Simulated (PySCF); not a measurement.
**NMR shielding calculation of BSi2H5F2**

The run: NMR shielding calculation of BSi2H5F2, SMILES FB(F)[SiH2][SiH3]. Method and program: GIAO PBE0/def2-SVPD NMR shielding, non-relativistic, gas phase (PySCF 2.14.0).

The geometry comes from this level: GFN2-xTB. It belongs to a series of runs on one base structure; here: PBE0/def2-SVPD; damp 0.3. Figures and captions count atoms from 1; the log counts them from 0 in places.

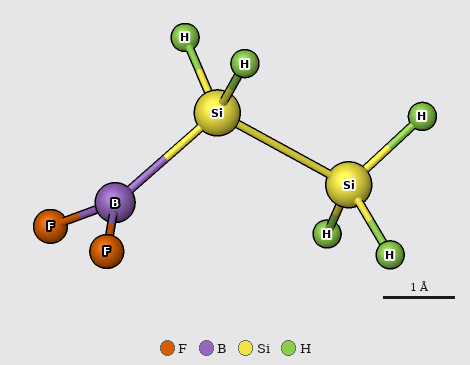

Figure 1. The input geometry (ball-and-stick view, seen at a tilt). Bond lengths as drawn: B–F 1.32 Å, B–Si 1.97 Å, H–Si 1.46 to 1.47 Å and Si–Si 2.33 Å.

**Input file**
```
{"job": {"kind": "nmr", "xc": "PBE0", "basis": "def2-SVPD", "pop": false, "scf": {"damp": 0.3}}, "charge": 0, "multiplicity": 1}
F     -2.459203    -1.203639    -0.771079
B     -1.884372    -0.495151     0.187629
F     -2.342694    -0.825614     1.384192
Si    -0.423331     0.787640    -0.118522
Si     1.671596    -0.222275    -0.052600
H     -0.465421     1.876696     0.869970
H     -0.591741     1.469449    -1.411425
H      2.739458     0.737506    -0.333247
H      1.963488    -0.815217     1.256022
H      1.801103    -1.304739    -1.033468
```

The first line tells a small driver script what to run in PySCF; the rest is the geometry in Å.

Machine: 1 CPU thread, shared host.

Run as:
```bash
OMP_NUM_THREADS=1 python <driver script> task.json out
```

**Log**
```
damping 0.30 in the first 6 cycles
final grid: 85128 points
cycle   1  E = -805.7607993844  dE =  1.988e-01  |g| = 5.466e-01  |ddm| = 3.710e+00
cycle   2  E = -805.7880129340  dE = -2.721e-02  |g| = 3.990e-01  |ddm| = 7.466e-01
cycle   3  E = -805.8008041377  dE = -1.279e-02  |g| = 2.843e-01  |ddm| = 5.036e-01
cycle   4  E = -805.8072130722  dE = -6.409e-03  |g| = 2.046e-01  |ddm| = 3.466e-01
cycle   5  E = -805.8105080410  dE = -3.295e-03  |g| = 1.459e-01  |ddm| = 2.489e-01
cycle   6  E = -805.8065253547  dE =  3.983e-03  |g| = 2.147e-01  |ddm| = 2.547e-01
cycle   7  E = -805.7990386162  dE =  7.487e-03  |g| = 3.048e-01  |ddm| = 3.649e-01
cycle   8  E = -805.8139290553  dE = -1.489e-02  |g| = 1.460e-03  |ddm| = 2.106e-01
cycle   9  E = -805.8139294965  dE = -4.412e-07  |g| = 2.855e-04  |ddm| = 2.944e-03
cycle  10  E = -805.8139295188  dE = -2.230e-08  |g| = 7.568e-05  |ddm| = 6.918e-04
cycle  11  E = -805.8139295202  dE = -1.372e-09  |g| = 3.130e-05  |ddm| = 1.352e-04
cycle  12  E = -805.8139295204  dE = -1.633e-10  |g| = 9.253e-06  |ddm| = 3.570e-05
converged SCF energy = -805.8139295204

GIAO shielding tensors (ppm)
atom      isotropic    diamagn.    paramagn.     s11        s22        s33       span
  0 F      216.893     466.284    -249.390     16.227    275.944    358.509    342.282
  1 B       75.639     188.618    -112.979     40.658     89.232     97.028     56.371
  2 F      216.930     466.287    -249.357     16.095    275.897    358.798    342.703
  3 Si     528.717     880.468    -351.751    509.083    523.056    554.013     44.930
  4 Si     498.564     880.773    -382.209    494.148    495.700    505.844     11.696
  5 H       28.383      30.980      -2.597     25.235     25.901     34.013      8.778
  6 H       28.384      30.966      -2.582     25.206     25.932     34.014      8.808
  7 H       28.109      29.882      -1.773     24.978     25.548     33.800      8.822
  8 H       28.145      30.223      -2.079     24.937     25.974     33.523      8.586
  9 H       28.143      30.220      -2.078     24.917     26.017     33.493      8.576
```

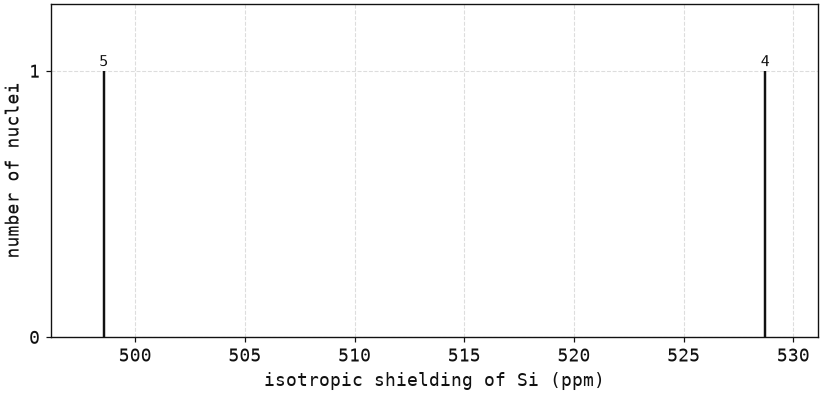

Figure 2. Isotropic shieldings of the silicon nuclei in this fixed geometry, labelled by atom number; shielding grows to the right, so chemical shift grows to the left. The least shielded is Si5 (498.6 ppm), the most shielded Si4 (528.7 ppm).

**Results in brief**

```tsv
quantity	value
outcome	converged
total energy	−805.813930 hartree
HOMO	−8.78 eV
LUMO	−1.52 eV
dipole moment	1.33 D
isotropic shielding, F	216.9 ppm
isotropic shielding, B	75.6 ppm
isotropic shielding, Si	498.6 to 528.7 ppm
isotropic shielding, H	28.1 to 28.4 ppm
wall time	12 s
peak memory	0.82 GiB
```

**Notes**

Settings chosen away from the usual ones: PBE0/def2-SVPD; damp 0.3.

Hardware: one thread of Intel Xeon Platinum 8488C. The machine was shared with other jobs.
